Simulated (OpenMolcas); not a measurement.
## C2H5B: optimise calculation

System: C2H5B, SMILES B1CC1.
Method: RI-MP2/ANO-L-VDZ, RHF (OpenMolcas 26.06).

The run did not end well. The atoms were displaced at random from an optimised geometry.

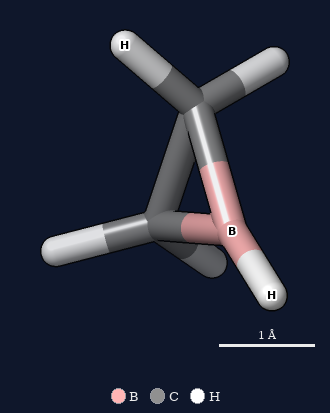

**Figure 1.** The structure (stick view, seen at a tilt).

Input
```
&GATEWAY
  COORD=mol.xyz
  BASIS=ANO-L-VDZ
  GROUP=NoSym
  RICD
>>> EXPORT MOLCAS_MAXITER=30
>>> Do While

&SEWARD

&SCF
  PRORBITALS=1 1

&MBPT2
  FROZEN=3
  GRDT

&SLAPAF
>>> EndDo
```

File mol.xyz
```
8

B     -0.858851    -0.095327    -0.438435
C      0.126154     0.788043     0.231400
C      0.447140    -0.652042     0.062787
H     -1.885698    -0.244940    -1.138877
H      0.766492     1.473997    -0.210768
H     -0.158635     1.026997     1.212954
H      0.335432    -1.407337     0.948039
H      1.282792    -0.988725    -0.574266
```

Hardware: 1 thread of Arm Neoverse V1, 24 GiB of memory available, shared host.

Launch command:
```bash
export MOLCAS_MEM=1
pymolcas calc.input > calc.log
```

What the program printed
```
--- Start Module: gateway ---

                                              &GATEWAY

                       available to each process: 1.0 MB of memory, 1 thread

---------------------------------------------------------------------------------------------
  Nr.	 Label		Type		Offset		Length	   Atime	  Address
---------------------------------------------------------------------------------------------
  1	FILETABL    	CHAR	-85306444075784	       26929           5	[0xaaaacec58060]
---------------------------------------------------------------------------------------------
Maximal available memory for Molcas = 973071
 ?mma_allo_?D: error: out-of-memory
 label: dbsc
  available (kB):          973
  required  (kB):         1456

--- Stop Module: gateway /rc=-6 ---

.########################.
.# Non-zero return code #.
.########################.

    Timing: Wall=0.04 User=0.02 System=0.02
```

What the run reported

- outcome: ended with an error
- peak memory: 0.23 GiB

What went wrong

Some settings of this run were drawn to be unusual or wrong (mem set to 1 (from default)). The run ended with an error.

Run time: the OpenMolcas run behind this (8 atoms in its input) lasted 0.26 s of wall time on one thread of Arm Neoverse V1. The machine was shared with other jobs, which can slow a run.
